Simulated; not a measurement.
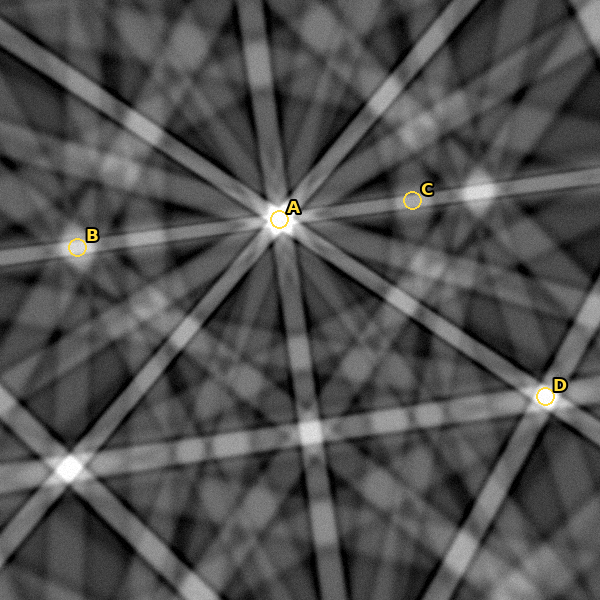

Simulated Kikuchi (electron backscatter) pattern at 15 kV: kinematic bands of width 2θ(Bragg) in gnomonic projection, seen from the camera side; the frame spans ±37° from its centre. Crystal: ThSb, space group P-6m2 (No. 187), a = 4.18 Å, c = 4.14 Å (hexagonal axes). Structure: the end point of a relaxation at fixed volume with DFT PBEsol, scalar-relativistic, plane waves, PAW; the starting structure was generated, so it need not be a known form of this composition.

Pole A is [100] and pole B is [201].

Question: Index the poles C and D.

Answer: C is [30-1], 18.3° from A and 44.6° from B. D is [1-1-1], 41.2° from A and 63.0° from B.

Question: Which band joins A and B, and how wide is it?

Answer: It comes from the planes common to both zones. The strongest order is 0 1 0 with d = 3.620 Å, so the band is 2θ = 1.6° wide (λ = 0.0994 Å). Other orders of the same planes (0 2 0, 0 3 0) lie on the same centre line with other widths.

The PBEsol fixed-volume relaxation behind this (2 atoms in its input) needed 8.8 s of wall time on 4 threads (processor not recorded). Command: `dft run input.yaml --threads 4 --pin off --max-ram 4096MiB --backend cpu --events-out ev --progress --plain --runs-dir out`. The program was a development build.
